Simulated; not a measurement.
# CH4AlCl: molecular dynamics, part 2 of 2

The plan is to follow the molecule's vibrations and see whether its bonds hold. The start is relaxed first. Runs: 150 steps of 0.25 fs under a Langevin thermostat, set from 400 K to 1200 K by a schedule; 150 steps of 0.25 fs under a Langevin thermostat at 3000 K.

RKS B3LYP-D4/def2-SVP.

### Step 6. Positions and forces

Extended XYZ, with forces in eV/Å:

```xyz
7
time_fs=4.8 T=251 dE=0.0457
Al    0.016   -0.001   -0.013    0.191    0.185    0.223
Cl   -0.045    0.015    2.101   -0.017   -0.040    0.112
H     1.455    0.104   -0.631    0.102   -0.064   -0.102
C    -1.654   -0.024   -0.976   -0.126   -0.315    0.114
H    -2.143   -1.004   -0.812   -0.133    0.172    0.174
H    -2.329    0.783   -0.602    0.191   -0.370   -0.454
H    -1.463    0.006   -2.060   -0.207    0.431   -0.065
7
time_fs=9.5 T=256 dE=0.0565
Al    0.027   -0.002   -0.005    0.498    0.462    0.208
Cl   -0.055    0.019    2.100   -0.001   -0.089    0.279
H     1.472    0.204   -0.616   -0.042   -0.144   -0.045
C    -1.620   -0.055   -0.979    0.346    0.059   -0.152
H    -2.030   -1.053   -0.840   -0.395   -0.506   -0.082
H    -2.359    0.665   -0.606   -0.080    0.134   -0.108
H    -1.386    0.090   -2.044   -0.326    0.086   -0.099
7
time_fs=14.0 T=203 dE=0.1019
Al    0.038   -0.002    0.001    0.776    0.641    0.176
Cl   -0.062    0.023    2.100    0.020   -0.111    0.340
H     1.486    0.241   -0.626   -0.191   -0.190    0.061
C    -1.580   -0.091   -0.990   -1.058    0.688   -0.003
H    -1.962   -1.116   -0.851   -0.141   -0.077   -0.481
H    -2.417    0.596   -0.664    0.732   -0.478    0.025
H    -1.375    0.176   -2.040   -0.139   -0.473   -0.119
7
time_fs=18.8 T=301 dE=0.0603
Al    0.060    0.014    0.009    0.832    0.486   -0.243
Cl   -0.070    0.026    2.096    0.022   -0.073    0.486
H     1.521    0.254   -0.632   -0.369   -0.176    0.186
C    -1.552   -0.125   -1.001   -0.090   -0.672   -0.542
H    -1.895   -1.186   -0.949    0.028    0.302   -0.227
H    -2.380    0.481   -0.658   -0.464    0.376    0.472
H    -1.389    0.160   -2.052    0.043   -0.242   -0.134
7
time_fs=23.5 T=330 dE=0.0873
Al    0.075    0.031    0.026    0.719    0.139   -0.909
Cl   -0.086    0.033    2.098   -0.056   -0.011    0.716
H     1.581    0.204   -0.576   -0.584   -0.094    0.221
C    -1.548   -0.152   -1.031   -0.016    0.083    0.437
H    -1.801   -1.220   -1.063   -0.210   -0.265    0.185
H    -2.386    0.389   -0.507    0.451   -0.292   -0.770
H    -1.378    0.109   -2.089   -0.304    0.440    0.120
7
time_fs=28.0 T=304 dE=0.0943
Al    0.085    0.057    0.044   -0.022   -0.065   -1.203
Cl   -0.096    0.046    2.098   -0.125    0.009    1.036
H     1.555    0.186   -0.514    0.014    0.015   -0.035
C    -1.537   -0.161   -1.048    0.915   -1.141   -0.078
H    -1.710   -1.268   -1.143    0.016    0.469    0.233
H    -2.381    0.247   -0.492   -0.460    0.313   -0.293
H    -1.405    0.160   -2.099   -0.337    0.401    0.341
7
time_fs=32.8 T=495 dE=0.0981
Al    0.080    0.075    0.063    0.348    0.159   -1.512
Cl   -0.113    0.063    2.107   -0.094   -0.019    1.134
H     1.540    0.232   -0.568   -0.168   -0.035    0.208
C    -1.497   -0.159   -1.058   -0.813   -0.536    0.511
H    -1.621   -1.286   -1.190   -0.078    1.056   -0.024
H    -2.419    0.239   -0.552    0.470   -0.480   -0.119
H    -1.501    0.327   -2.043    0.334   -0.145   -0.199
7
time_fs=37.5 T=292 dE=0.2352
Al    0.080    0.088    0.078    0.547    0.277   -1.528
Cl   -0.134    0.068    2.116   -0.022   -0.020    1.160
H     1.473    0.231   -0.667    0.152   -0.001    0.377
C    -1.443   -0.148   -1.051   -1.433    1.527   -0.381
H    -1.567   -1.211   -1.187   -0.115   -0.924   -0.494
H    -2.387    0.179   -0.579    0.023   -0.202    0.529
H    -1.573    0.406   -2.023    0.847   -0.657    0.336
```

On run 1: The set-point goes from 400 to 1200 K in 38 fs, and the last tenth of the run averages 303 K. Such a rate, of order 10^16 K/s, is far beyond any furnace or quench, and the atoms lag the set-point. The bonding pattern survives the run.

### Step 7. Run 2

150 steps of 0.25 fs under a Langevin thermostat at 3000 K, starting from the last frame of an earlier run, with new velocities.

The input, input.yaml:

```yaml
crystal:
  periodic: [false, false, false]
  atoms:
    - { symbol: Al, position_ang: [0.080235, 0.088455, 0.077746] }
    - { symbol: Cl, position_ang: [-0.134339, 0.067639, 2.115846] }
    - { symbol: H, position_ang: [1.47266, 0.230468, -0.66701] }
    - { symbol: C, position_ang: [-1.443433, -0.148133, -1.051416] }
    - { symbol: H, position_ang: [-1.567305, -1.210889, -1.187318] }
    - { symbol: H, position_ang: [-2.387445, 0.179523, -0.579202] }
    - { symbol: H, position_ang: [-1.573044, 0.405585, -2.023389] }
basis:
  gaussian: { orbitals: def2-SVP }
hamiltonian:
  xc: b3lyp
  dispersion: d4
md:
  timestep: 0.25
  n_steps: 150
  ensemble: nvt_langevin
  temperature: 3000.0
  initial_velocities: maxwell_boltzmann
  seed: 905156
  friction: 0.01
```

Run with:

```sh
$ dft run input.yaml --threads 1 --pin off --max-ram 2048MiB --backend cpu --events-out ev --progress --plain --runs-dir out
```

Output, shortened:

```text
Warning: RAYON_NUM_THREADS=1 ignored (pool sized by the plan → 1); use --threads N
[...]
Functional definition: B3LYP
[...]
721 factors; integrals over basis functions are off by at most 5.1e-4 eV
[...]
mean field -20217.77031277 eV, -742.9893548974 hartree, gradient 6.2e-5 eV, S^2 0.000000; 0 other end points of the search recorded, 0 dependent functions left out
[...]
reference -20217.77053934 eV, -742.9893632237 hartree; 20, 20 occupied and 50, 50 virtual orbitals, 721 factors
md step     0: t =     0.00 fs  T =  2571.4 K  F+E_penalty+E_count = -20217.95320140 eV  E_kin = 2.326680 eV  (24 SCF iters)
[...]
md step    19: t =     4.75 fs  T =  2106.2 K  F+E_penalty+E_count = -20217.21203652 eV  E_kin = 1.905756 eV  (25 SCF iters, 3 dispersion substeps)
[...]
md step    38: t =     9.50 fs  T =  1677.5 K  F+E_penalty+E_count = -20216.97362805 eV  E_kin = 1.517856 eV  (28 SCF iters, 3 dispersion substeps)
[...]
md step    57: t =    14.25 fs  T =  1236.1 K  F+E_penalty+E_count = -20216.45150827 eV  E_kin = 1.118448 eV  (23 SCF iters, 3 dispersion substeps)
[...]
md step    74: t =    18.50 fs  T =  1835.7 K  F+E_penalty+E_count = -20216.90706244 eV  E_kin = 1.660973 eV  (28 SCF iters, 3 dispersion substeps)
md step    75: t =    18.75 fs  T =  1807.1 K  F+E_penalty+E_count = -20216.82574169 eV  E_kin = 1.635086 eV  (28 SCF iters, 3 dispersion substeps)
```

### Step 8. More of the same log: dynamics from the last frame of an earlier run

Output, continued, shortened:

```text
md step    76: t =    19.00 fs  T =  1870.5 K  F+E_penalty+E_count = -20216.73803592 eV  E_kin = 1.692502 eV  (28 SCF iters, 3 dispersion substeps)
[...]
md step    94: t =    23.50 fs  T =  2683.4 K  F+E_penalty+E_count = -20217.04072925 eV  E_kin = 2.427979 eV  (28 SCF iters, 3 dispersion substeps)
[...]
md step   112: t =    28.00 fs  T =  1876.0 K  F+E_penalty+E_count = -20216.17362680 eV  E_kin = 1.697401 eV  (28 SCF iters, 3 dispersion substeps)
[...]
md step   130: t =    32.50 fs  T =  2763.7 K  F+E_penalty+E_count = -20216.48638177 eV  E_kin = 2.500675 eV  (27 SCF iters, 3 dispersion substeps)
[...]
md step   148: t =    37.00 fs  T =  2641.2 K  F+E_penalty+E_count = -20216.35613764 eV  E_kin = 2.389847 eV  (25 SCF iters, 3 dispersion substeps)
[...]
md step   149: t =    37.25 fs  T =  2358.5 K  F+E_penalty+E_count = -20216.19257917 eV  E_kin = 2.133996 eV  (25 SCF iters, 3 dispersion substeps)
[...]
md step   150: t =    37.50 fs  T =  2319.0 K  F+E_penalty+E_count = -20216.02272010 eV  E_kin = 2.098239 eV  (26 SCF iters, 3 dispersion substeps)
Total energy: -20216.02295176 eV, -742.9251405647 hartree
Atom 0 at     0.177570     0.386960     0.112890 Å, force    -3.391075     0.106579    -1.409882 eV/Å
Atom 1 at    -0.105729     0.199091     2.178964 Å, force     0.308316    -0.154628     0.252571 eV/Å
Atom 2 at     1.155244     1.228652    -0.653310 Å, force     1.333517     0.404729    -0.226777 eV/Å
Atom 3 at    -1.543491    -0.308079    -0.985566 Å, force     5.135601    -1.326848    -1.508430 eV/Å
Atom 4 at    -1.661015    -0.202183    -2.298723 Å, force     1.317823    -1.186065     3.695840 eV/Å
Atom 5 at    -1.199537    -1.328337    -0.334246 Å, force    -1.723417     1.351732    -2.590631 eV/Å
Atom 6 at    -2.504163    -0.018976    -0.798171 Å, force    -2.980764     0.804501     1.787309 eV/Å
Dipole moment:     0.192059    -0.079396    -0.115543 e Å
```

Run time: 4.2 min. Hardware: 1 thread of Arm Neoverse V2, shared host; peak memory 0.12 GiB.

### Step 9. Frames and traces

One step in 11; energies are changes from step 0:

```csv
time (fs),T (K),potential energy change (meV/atom)
0.0,2571,0.0
2.8,1703,139.4
5.5,2169,104.9
8.2,1853,138.6
11.0,2190,80.3
13.8,1398,195.0
16.5,2474,110.6
19.2,1999,187.0
22.0,2223,191.4
24.8,2912,138.8
27.5,1812,258.2
30.2,2776,202.5
33.0,2920,198.7
35.8,3409,139.9
37.5,2319,275.8
```

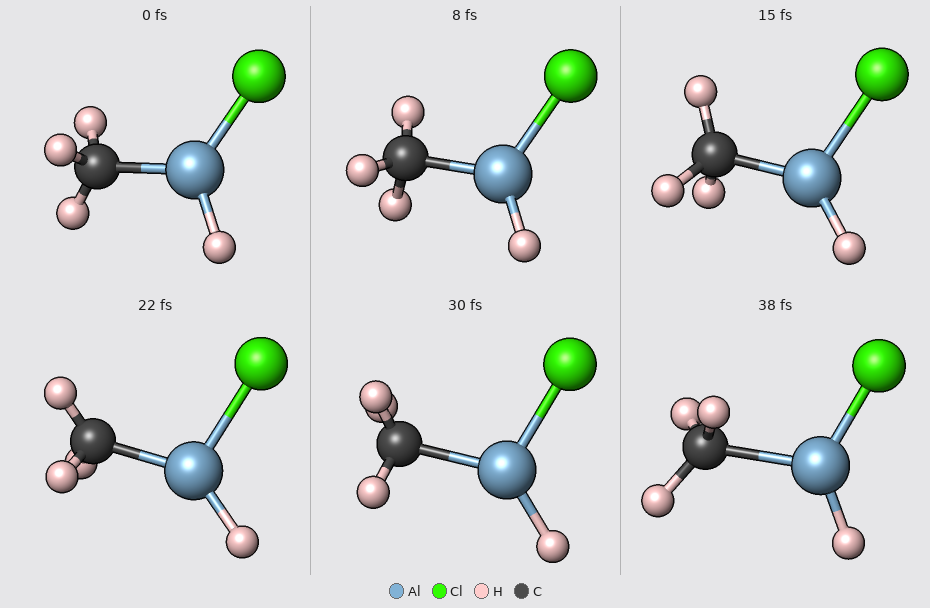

The system at six times, viewed from a chosen angle. Sticks join atoms within a bonding distance in each frame.

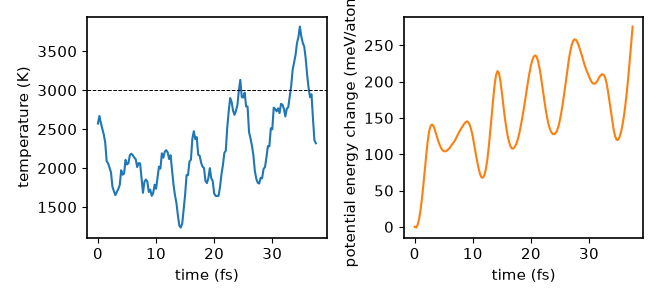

Time series of the run, each on its own scale. The dashed line is the set temperature.

### Step 10. Snapshots as a file

Positions (Å) and forces (eV/Å):

```xyz
7
time_fs=4.8 T=2106 dE=0.7412
Al    0.070    0.137    0.019    0.844   -0.413    0.563
Cl   -0.106    0.072    2.127    0.151    0.184    0.032
H     1.429    0.157   -0.721    0.618    0.237    0.099
C    -1.447   -0.243   -0.981   -2.046   -0.459   -1.926
H    -1.478   -1.378   -1.483   -0.458    3.056    1.336
H    -2.332    0.199   -0.464   -0.377   -1.824    0.907
H    -1.683    0.577   -1.714    1.268   -0.782   -1.012
7
time_fs=9.5 T=1678 dE=0.9796
Al    0.072    0.197   -0.032    1.037   -0.745    1.732
Cl   -0.092    0.086    2.147    0.132    0.360   -0.835
H     1.480    0.172   -0.664    0.536    0.395   -0.118
C    -1.453   -0.346   -0.931   -0.637    6.993   -0.571
H    -1.372   -1.062   -1.622   -0.257   -3.836   -2.529
H    -2.271   -0.150   -0.265   -1.193   -0.870    0.133
H    -1.592    0.664   -1.781    0.382   -2.297    2.188
7
time_fs=14.0 T=1263 dE=1.4631
Al    0.073    0.242   -0.064    1.700   -1.150    2.776
Cl   -0.090    0.094    2.183    0.166    0.411   -1.408
H     1.583    0.298   -0.587   -0.347    0.407   -0.088
C    -1.471   -0.349   -0.898   -0.448   -7.465    2.177
H    -1.266   -1.099   -1.879   -0.466    0.701    3.026
H    -2.361   -0.595   -0.167    1.448    0.524   -1.940
H    -1.520    0.360   -1.535   -2.052    6.572   -4.544
7
time_fs=18.8 T=1807 dE=1.1275
Al    0.092    0.281   -0.075    0.885   -0.710    3.109
Cl   -0.105    0.104    2.205    0.246    0.375   -1.619
H     1.620    0.559   -0.475   -0.568    0.185   -0.289
C    -1.475   -0.395   -0.849    0.037    2.743   -4.010
H    -1.243   -1.033   -1.703    0.691   -0.313   -0.546
H    -2.225   -1.012   -0.392   -1.175    0.576    0.941
H    -1.780    0.677   -1.613   -0.116   -2.856    2.414
7
time_fs=23.5 T=2683 dE=0.9125
Al    0.127    0.317   -0.065   -0.479   -0.442    2.872
Cl   -0.108    0.116    2.203    0.442    0.281   -1.535
H     1.550    0.937   -0.479   -0.572   -0.188   -0.252
C    -1.505   -0.392   -0.849   -0.976    0.449   -2.655
H    -1.043   -1.026   -1.700   -0.537    1.486   -0.090
H    -2.179   -1.252   -0.557    0.359    1.300    1.012
H    -2.193    0.594   -1.260    1.762   -2.886    0.648
7
time_fs=28.0 T=1876 dE=1.7796
Al    0.159    0.337   -0.033   -1.475    0.083    1.919
Cl   -0.115    0.133    2.191    0.547    0.168   -1.254
H     1.437    1.233   -0.519   -0.608   -0.650   -0.024
C    -1.539   -0.353   -0.885    4.557   -4.220   -1.234
H    -0.876   -0.954   -1.858   -2.887    2.409    1.368
H    -2.105   -1.262   -0.550    1.482   -0.456    0.948
H    -2.450    0.144   -0.778   -1.616    2.667   -1.722
7
time_fs=32.8 T=2781 dE=1.4429
Al    0.175    0.349    0.032   -2.159    0.682    0.175
Cl   -0.114    0.167    2.188    0.471   -0.002   -0.819
H     1.277    1.339   -0.617   -0.078   -0.603    0.283
C    -1.527   -0.337   -0.969   -3.314    1.675    7.881
H    -1.239   -0.561   -1.878    0.607   -1.173   -5.715
H    -1.750   -1.246   -0.391    0.788   -0.879   -0.187
H    -2.770   -0.018   -0.660    3.685    0.301   -1.618
7
time_fs=37.5 T=2319 dE=1.9305
Al    0.178    0.387    0.113   -3.391    0.107   -1.410
Cl   -0.106    0.199    2.179    0.308   -0.155    0.253
H     1.155    1.229   -0.653    1.333    0.405   -0.227
C    -1.544   -0.308   -0.986    5.136   -1.327   -1.508
H    -1.661   -0.202   -2.299    1.318   -1.186    3.696
H    -1.200   -1.328   -0.334   -1.723    1.352   -2.591
H    -2.504   -0.019   -0.798   -2.981    0.804    1.787
```

On run 2: Against a set 3000 K the second half averages 2578 K with a spread of 568 K. The bonds all hold.

### Step 11. Results

This closing draws on all 2 parts.

| quantity | value |
| --- | --- |
| relaxation of the start | 4 moves, 0.122 eV lower |
| run 1: length | 150 steps of 0.25 fs |
| run 1: temperature, first and last step | 343 and 292 K |
| run 1: temperature, second half | mean 332 K, from 224 to 502 K |
| run 1: potential energy, second half | +15 meV/atom from this run's first step |
| run 1: bonds formed or broken | 0 |
| run 2: length | 150 steps of 0.25 fs |
| run 2: temperature, first and last step | 2571 and 2319 K |
| run 2: temperature, second half | mean 2578 K, from 1642 to 3817 K |
| run 2: potential energy, second half | +192 meV/atom from this run's first step |
| run 2: bonds formed or broken | 0 |

What this shows: Mean temperatures of the second halves: 332 K, 2578 K. No bond formed or broke in any run. A run of 38 fs with 7 atoms shows the motion but fixes no equilibrium value. The nuclei move classically, without zero-point motion, which matters most for hydrogen.
